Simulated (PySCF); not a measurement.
# C3H3BBrF: core binding energies at several levels of theory, part 3 of 4

PySCF 2.14.0. Atoms count from 0. Earlier steps stand in the parts before.

### 8 X-ray photoelectron lines: SCAN, X2C

What the job is given:

```
{"job": {"kind": "xps", "basis": "pcX-1"}, "charge": 0, "multiplicity": 1}
C      2.104567    -0.112662    -0.378080
C      1.033518    -0.040781     0.182948
C     -0.291573     0.036200     0.783084
B     -1.311553    -0.083261    -0.410784
F     -1.720927    -1.267797    -0.808820
Br    -1.964573     1.444453    -1.357003
H      3.060563    -0.176508    -0.863703
H     -0.440252    -0.801396     1.485160
H     -0.412678     0.982295     1.332374
```

With the program's defaults for keys left out, this is: delta-SCF UKS SCAN, pcX-1 on the ionised atom, pcseg-1 elsewhere, spin-free X2C.

The log of the run:

```text
ground state, core basis on atom 0 (C), 122 functions
  cycle   1  E = -2839.40628609  |g| = 5.61e-01
  cycle   2  E = -2839.33372884  |g| = 8.55e-01
  cycle   3  E = -2839.46984232  |g| = 1.73e-01
  cycle   4  E = -2839.47544382  |g| = 6.07e-02
  cycle   5  E = -2839.47610555  |g| = 3.53e-02
  cycle   6  E = -2839.47640270  |g| = 5.60e-03
  cycle   7  E = -2839.47640783  |g| = 1.99e-03
  cycle   8  E = -2839.47641145  |g| = 8.07e-04
  cycle   9  E = -2839.47640965  |g| = 9.15e-05
  E(ground) = -2839.62295610 Eh
hole in C 1s of atom 0
  cycle   1  E = -2828.23132239  |g| = 1.50e+00
  cycle   2  E = -2824.43349633  |g| = 2.54e+00
  cycle   3  E = -2828.38018683  |g| = 7.96e-01
  cycle   4  E = -2828.54632122  |g| = 7.33e-01
  cycle   5  E = -2828.77154084  |g| = 2.49e-01
  cycle   6  E = -2828.79962658  |g| = 5.70e-02
  cycle   7  E = -2828.80065576  |g| = 3.75e-02
  cycle   8  E = -2828.80133299  |g| = 9.37e-03
  cycle   9  E = -2828.80153600  |g| = 6.49e-03
  cycle  10  E = -2828.80164840  |g| = 4.10e-03
  cycle  11  E = -2828.80167958  |g| = 1.83e-03
  cycle  12  E = -2828.80168374  |g| = 6.48e-04
  cycle  13  E = -2828.80168147  |g| = 5.21e-04
  cycle  14  E = -2828.80168366  |g| = 1.29e-04
  E(ion) = -2828.94708052 Eh   <S^2> = 0.8296   hole on atom = 1.000   binding energy = 290.505 eV
ground state, core basis on atom 1 (C), 122 functions
  cycle   1  E = -2839.47452574  |g| = 6.45e-02
  cycle   2  E = -2839.46727754  |g| = 1.77e-01
  cycle   3  E = -2839.47550527  |g| = 8.37e-03
  cycle   4  E = -2839.47551809  |g| = 4.91e-03
  cycle   5  E = -2839.47552647  |g| = 1.05e-03
  cycle   6  E = -2839.47552535  |g| = 3.48e-04
  E(ground) = -2839.62226862 Eh
hole in C 1s of atom 1
  cycle   1  E = -2828.21351133  |g| = 1.51e+00
  cycle   2  E = -2823.92672788  |g| = 2.57e+00
  cycle   3  E = -2828.20157973  |g| = 8.48e-01
  cycle   4  E = -2828.55870517  |g| = 6.84e-01
  cycle   5  E = -2828.72569456  |g| = 3.11e-01
  cycle   6  E = -2828.77147208  |g| = 8.71e-02
  cycle   7  E = -2828.77601301  |g| = 2.76e-02
  cycle   8  E = -2828.77683676  |g| = 1.32e-02
  cycle   9  E = -2828.77717442  |g| = 1.06e-02
  cycle  10  E = -2828.77743522  |g| = 7.06e-03
  cycle  11  E = -2828.77753389  |g| = 4.29e-03
  cycle  12  E = -2828.77756197  |g| = 1.45e-03
  cycle  13  E = -2828.77756224  |g| = 6.33e-04
  cycle  14  E = -2828.77756198  |g| = 1.28e-04
  E(ion) = -2828.92297065 Eh   <S^2> = 0.8628   hole on atom = 1.000   binding energy = 291.143 eV
ground state, core basis on atom 2 (C), 122 functions
  cycle   1  E = -2839.47342485  |g| = 4.63e-02
  cycle   2  E = -2839.47182452  |g| = 8.97e-02
  cycle   3  E = -2839.47374169  |g| = 2.53e-02
  cycle   4  E = -2839.47390638  |g| = 3.94e-03
  cycle   5  E = -2839.47391004  |g| = 1.57e-03
  cycle   6  E = -2839.47390976  |g| = 1.98e-04
  E(ground) = -2839.62025544 Eh
hole in C 1s of atom 2
  cycle   1  E = -2828.19737300  |g| = 1.51e+00
  cycle   2  E = -2827.32625622  |g| = 1.88e+00
  cycle   3  E = -2828.48166571  |g| = 7.18e-01
  cycle   4  E = -2828.62761514  |g| = 4.85e-01
  cycle   5  E = -2828.75002537  |g| = 9.92e-02
  cycle   6  E = -2828.75409960  |g| = 4.56e-02
  cycle   7  E = -2828.75515382  |g| = 9.93e-03
  cycle   8  E = -2828.75520808  |g| = 5.07e-03
  cycle   9  E = -2828.75522562  |g| = 3.00e-03
  cycle  10  E = -2828.75523411  |g| = 1.80e-03
  cycle  11  E = -2828.75524471  |g| = 1.10e-03
  cycle  12  E = -2828.75524856  |g| = 7.07e-04
  cycle  13  E = -2828.75525313  |g| = 4.04e-04
  E(ion) = -2828.90029001 Eh   <S^2> = 0.7689   hole on atom = 1.000   binding energy = 291.705 eV
ground state, core basis on atom 3 (B), 122 functions
  cycle   1  E = -2839.47019374  |g| = 3.39e-02
  cycle   2  E = -2839.46985431  |g| = 4.48e-02
  cycle   3  E = -2839.47028732  |g| = 2.07e-02
  cycle   4  E = -2839.47038848  |g| = 7.15e-03
  cycle   5  E = -2839.47040072  |g| = 1.27e-03
  cycle   6  E = -2839.47040040  |g| = 1.98e-04
  E(ground) = -2839.61842724 Eh
hole in B 1s of atom 3
  cycle   1  E = -2831.74899372  |g| = 1.17e+00
  cycle   2  E = -2829.27625615  |g| = 2.24e+00
  cycle   3  E = -2831.96472697  |g| = 5.46e-01
  cycle   4  E = -2832.01911206  |g| = 4.65e-01
  cycle   5  E = -2832.13546831  |g| = 1.98e-01
  cycle   6  E = -2832.15508011  |g| = 9.25e-02
  cycle   7  E = -2832.15964462  |g| = 4.55e-02
  cycle   8  E = -2832.16057390  |g| = 2.13e-02
  cycle   9  E = -2832.16087772  |g| = 1.45e-02
  cycle  10  E = -2832.16111223  |g| = 8.23e-03
  cycle  11  E = -2832.16113679  |g| = 8.77e-03
  cycle  12  E = -2832.16120985  |g| = 2.15e-03
  cycle  13  E = -2832.16121664  |g| = 1.32e-03
  cycle  14  E = -2832.16122038  |g| = 5.22e-04
  cycle  15  E = -2832.16122100  |g| = 2.91e-04
  E(ion) = -2832.30782366 Eh   <S^2> = 0.9260   hole on atom = 1.000   binding energy = 198.932 eV
ground state, core basis on atom 4 (F), 122 functions
  cycle   1  E = -2839.47126325  |g| = 3.43e-02
  cycle   2  E = -2839.47123789  |g| = 1.72e-02
  cycle   3  E = -2839.47122457  |g| = 1.76e-02
  cycle   4  E = -2839.47128403  |g| = 6.03e-03
  cycle   5  E = -2839.47129422  |g| = 1.15e-03
  cycle   6  E = -2839.47129245  |g| = 2.83e-04
  E(ground) = -2839.62006390 Eh
hole in F 1s of atom 4
  cycle   1  E = -2813.08686211  |g| = 2.57e+00
  cycle   2  E = -2812.66889744  |g| = 2.22e+00
  cycle   3  E = -2813.69226224  |g| = 6.53e-01
  cycle   4  E = -2813.71355447  |g| = 6.30e-01
  cycle   5  E = -2813.95041623  |g| = 1.73e-01
  cycle   6  E = -2813.96219933  |g| = 9.07e-02
  cycle   7  E = -2813.96684085  |g| = 1.27e-02
  cycle   8  E = -2813.96692286  |g| = 4.20e-03
  cycle   9  E = -2813.96693384  |g| = 1.21e-03
  cycle  10  E = -2813.96693483  |g| = 6.36e-04
  cycle  11  E = -2813.96693542  |g| = 1.55e-04
  E(ion) = -2814.12135686 Eh   <S^2> = 0.7559   hole on atom = 1.000   binding energy = 693.855 eV
```

It took 35 s on 1 thread of Arm Neoverse N1, shared host; peak memory 0.55 GiB.

The holes in one table. −ε is the ground-state orbital energy:

```csv
hole,stands for,environment,ΔSCF (eV),−ε (eV),⟨S²⟩
C1s on C0,C0,terminal alkyne carbon,290.51,273.6,0.830
C1s on C1,C1,alkyne carbon,291.14 (doubtful),274.1,0.863
C1s on C2,C2,propargylic sp3 CH2 bonded to B,291.71,274.5,0.769
B1s on B3,B3,"boron bonded to C, Br, F",198.93 (doubtful),183.2,0.926
F1s on F4,F4,fluorine bonded to B,693.86,667.4,0.756
```

Doubtful: the ion did not converge, its hole moved, or its ⟨S²⟩ is well above 0.75.

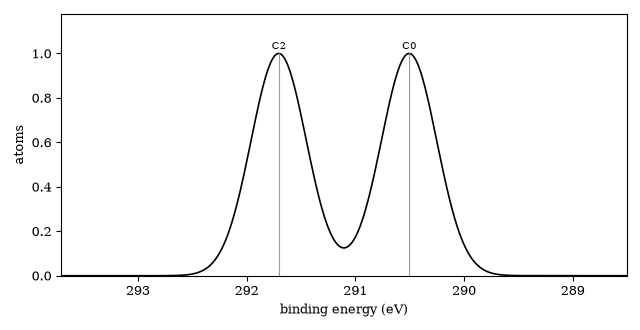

The C1s photoelectron lines, weighted by the number of atoms. Only 2 of the 3 C atoms are covered by sound results. Lines are broadened to a width of 0.60 eV (Gaussian).

### 9 X-ray photoelectron lines: SCAN, X2C

Same as in step 8 but for these lines:

```diff
@@ -1,2 +1,2 @@
-{"job": {"kind": "xps", "basis": "pcX-1"}, "charge": 0, "multiplicity": 1}
+{"job": {"kind": "xps", "basis": "def2-TZVP"}, "charge": 0, "multiplicity": 1}
 C      2.104567    -0.112662    -0.378080
```

Method: delta-SCF UKS SCAN, def2-TZVP on the ionised atom, pcseg-1 elsewhere, spin-free X2C.

The log of the run:

```text
ground state, core basis on atom 0 (C), 129 functions
  cycle   1  E = -2839.42154185  |g| = 5.71e-01
  cycle   2  E = -2839.34347365  |g| = 8.72e-01
  cycle   3  E = -2839.48930487  |g| = 1.69e-01
  cycle   4  E = -2839.49463327  |g| = 5.92e-02
  cycle   5  E = -2839.49526790  |g| = 3.41e-02
  cycle   6  E = -2839.49554774  |g| = 5.86e-03
  cycle   7  E = -2839.49555497  |g| = 1.90e-03
  cycle   8  E = -2839.49555348  |g| = 7.89e-04
  cycle   9  E = -2839.49556176  |g| = 1.12e-04
  E(ground) = -2839.64263455 Eh
hole in C 1s of atom 0
  cycle   1  E = -2828.24950556  |g| = 1.46e+00
  cycle   2  E = -2824.25147158  |g| = 2.43e+00
  cycle   3  E = -2828.34410032  |g| = 8.25e-01
  cycle   4  E = -2828.55312830  |g| = 7.22e-01
  cycle   5  E = -2828.77554183  |g| = 2.53e-01
  cycle   6  E = -2828.80492835  |g| = 6.21e-02
  cycle   7  E = -2828.80611774  |g| = 3.92e-02
  cycle   8  E = -2828.80685023  |g| = 9.42e-03
  cycle   9  E = -2828.80705708  |g| = 6.48e-03
  cycle  10  E = -2828.80719318  |g| = 4.25e-03
  cycle  11  E = -2828.80722678  |g| = 2.49e-03
  cycle  12  E = -2828.80723430  |g| = 1.17e-03
  cycle  13  E = -2828.80723605  |g| = 6.55e-04
  cycle  14  E = -2828.80723516  |g| = 1.84e-04
  E(ion) = -2828.95295012 Eh   <S^2> = 0.8276   hole on atom = 1.000   binding energy = 290.881 eV
ground state, core basis on atom 1 (C), 129 functions
  cycle   1  E = -2839.49651308  |g| = 3.57e-02
  cycle   2  E = -2839.49447832  |g| = 9.42e-02
  cycle   3  E = -2839.49682100  |g| = 8.99e-03
  cycle   4  E = -2839.49684206  |g| = 2.21e-03
  cycle   5  E = -2839.49684452  |g| = 9.81e-04
  cycle   6  E = -2839.49684421  |g| = 2.66e-04
  E(ground) = -2839.64420391 Eh
hole in C 1s of atom 1
  cycle   1  E = -2828.23372281  |g| = 1.47e+00
  cycle   2  E = -2823.14208648  |g| = 2.61e+00
  cycle   3  E = -2828.05383688  |g| = 9.44e-01
  cycle   4  E = -2828.57361228  |g| = 6.65e-01
  cycle   5  E = -2828.71793357  |g| = 3.52e-01
  cycle   6  E = -2828.77974034  |g| = 8.07e-02
  cycle   7  E = -2828.78350157  |g| = 2.87e-02
  cycle   8  E = -2828.78427732  |g| = 1.25e-02
  cycle   9  E = -2828.78455028  |g| = 9.69e-03
  cycle  10  E = -2828.78477991  |g| = 6.71e-03
  cycle  11  E = -2828.78489137  |g| = 4.55e-03
  cycle  12  E = -2828.78493014  |g| = 1.69e-03
  cycle  13  E = -2828.78493377  |g| = 8.89e-04
  cycle  14  E = -2828.78493673  |g| = 3.66e-04
  E(ion) = -2828.93067582 Eh   <S^2> = 0.8583   hole on atom = 1.000   binding energy = 291.530 eV
ground state, core basis on atom 2 (C), 129 functions
  cycle   1  E = -2839.49209878  |g| = 2.55e-02
  cycle   2  E = -2839.49147859  |g| = 5.43e-02
  cycle   3  E = -2839.49221565  |g| = 1.25e-02
  cycle   4  E = -2839.49225317  |g| = 2.35e-03
  cycle   5  E = -2839.49225619  |g| = 5.20e-04
  cycle   6  E = -2839.49225465  |g| = 1.98e-04
  E(ground) = -2839.63901896 Eh
hole in C 1s of atom 2
  cycle   1  E = -2828.21531898  |g| = 1.47e+00
  cycle   2  E = -2827.32962879  |g| = 1.79e+00
  cycle   3  E = -2828.43911353  |g| = 7.71e-01
  cycle   4  E = -2828.64429280  |g| = 4.65e-01
  cycle   5  E = -2828.75519138  |g| = 1.03e-01
  cycle   6  E = -2828.75990628  |g| = 4.31e-02
  cycle   7  E = -2828.76084878  |g| = 1.04e-02
  cycle   8  E = -2828.76090820  |g| = 5.20e-03
  cycle   9  E = -2828.76092876  |g| = 3.11e-03
  cycle  10  E = -2828.76093974  |g| = 1.89e-03
  cycle  11  E = -2828.76094561  |g| = 1.17e-03
  cycle  12  E = -2828.76095203  |g| = 7.43e-04
  cycle  13  E = -2828.76095630  |g| = 4.37e-04
  E(ion) = -2828.90603658 Eh   <S^2> = 0.7682   hole on atom = 1.000   binding energy = 292.059 eV
ground state, core basis on atom 3 (B), 129 functions
  cycle   1  E = -2839.49233989  |g| = 4.09e-02
  cycle   2  E = -2839.49172781  |g| = 6.17e-02
  cycle   3  E = -2839.49270174  |g| = 1.20e-02
  cycle   4  E = -2839.49271313  |g| = 8.73e-03
  cycle   5  E = -2839.49272911  |g| = 1.42e-03
  cycle   6  E = -2839.49273427  |g| = 5.34e-04
  cycle   7  E = -2839.49273081  |g| = 1.15e-04
  E(ground) = -2839.64078730 Eh
hole in B 1s of atom 3
  cycle   1  E = -2831.77170161  |g| = 1.15e+00
  cycle   2  E = -2829.34025677  |g| = 2.11e+00
  cycle   3  E = -2831.93385478  |g| = 6.01e-01
  cycle   4  E = -2832.10318540  |g| = 3.55e-01
  cycle   5  E = -2832.13542979  |g| = 2.60e-01
  cycle   6  E = -2832.16975029  |g| = 6.16e-02
  cycle   7  E = -2832.17153793  |g| = 3.43e-02
  cycle   8  E = -2832.17215299  |g| = 1.43e-02
  cycle   9  E = -2832.17239854  |g| = 9.65e-03
  cycle  10  E = -2832.17248610  |g| = 1.31e-02
  cycle  11  E = -2832.17267164  |g| = 4.13e-03
  cycle  12  E = -2832.17269125  |g| = 1.60e-03
  cycle  13  E = -2832.17269283  |g| = 7.71e-04
  cycle  14  E = -2832.17269506  |g| = 5.61e-04
  cycle  15  E = -2832.17269468  |g| = 4.75e-04
  E(ion) = -2832.31997709 Eh   <S^2> = 0.9013   hole on atom = 1.000   binding energy = 199.209 eV
ground state, core basis on atom 4 (F), 129 functions
  cycle   1  E = -2839.53089193  |g| = 6.50e-02
  cycle   2  E = -2839.52973019  |g| = 1.08e-01
  cycle   3  E = -2839.53132970  |g| = 9.93e-03
  cycle   4  E = -2839.53134857  |g| = 1.44e-03
  cycle   5  E = -2839.53134990  |g| = 7.74e-04
  cycle   6  E = -2839.53134929  |g| = 3.23e-04
  E(ground) = -2839.67970249 Eh
hole in F 1s of atom 4
  cycle   1  E = -2813.14214707  |g| = 2.46e+00
  cycle   2  E = -2812.75806350  |g| = 1.99e+00
  cycle   3  E = -2813.70266299  |g| = 6.91e-01
  cycle   4  E = -2813.79580343  |g| = 5.86e-01
  cycle   5  E = -2813.98839499  |g| = 1.93e-01
  cycle   6  E = -2814.00490222  |g| = 8.39e-02
  cycle   7  E = -2814.00880605  |g| = 1.37e-02
  cycle   8  E = -2814.00890647  |g| = 4.87e-03
  cycle   9  E = -2814.00892419  |g| = 1.58e-03
  cycle  10  E = -2814.00892254  |g| = 6.98e-04
  cycle  11  E = -2814.00892314  |g| = 1.39e-04
  E(ion) = -2814.16360354 Eh   <S^2> = 0.7557   hole on atom = 1.000   binding energy = 694.328 eV
```

Run time: 40 s. Hardware: 1 thread of Arm Neoverse N1, shared host; peak memory 0.55 GiB.

The holes in one table. −ε is the ground-state orbital energy:

```csv
hole,stands for,environment,ΔSCF (eV),−ε (eV),⟨S²⟩
C1s on C0,C0,terminal alkyne carbon,290.88,273.6,0.828
C1s on C1,C1,alkyne carbon,291.53 (doubtful),274.1,0.858
C1s on C2,C2,propargylic sp3 CH2 bonded to B,292.06,274.5,0.768
B1s on B3,B3,"boron bonded to C, Br, F",199.21 (doubtful),183.2,0.901
F1s on F4,F4,fluorine bonded to B,694.33,667.7,0.756
```

Doubtful: the ion did not converge, its hole moved, or its ⟨S²⟩ is well above 0.75.

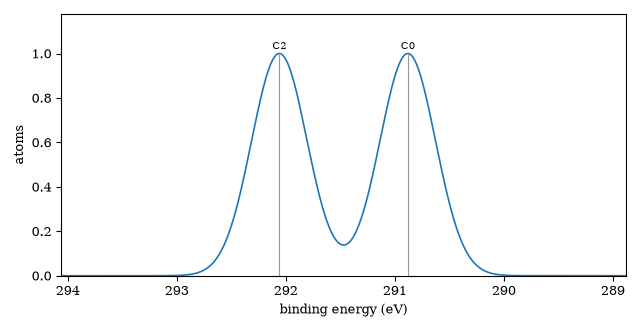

The C1s photoelectron lines, weighted by the number of atoms. Only 2 of the 3 C atoms are covered by sound results. Lines are broadened to a width of 0.60 eV (Gaussian).

(Part 3 of 4 ends here.)
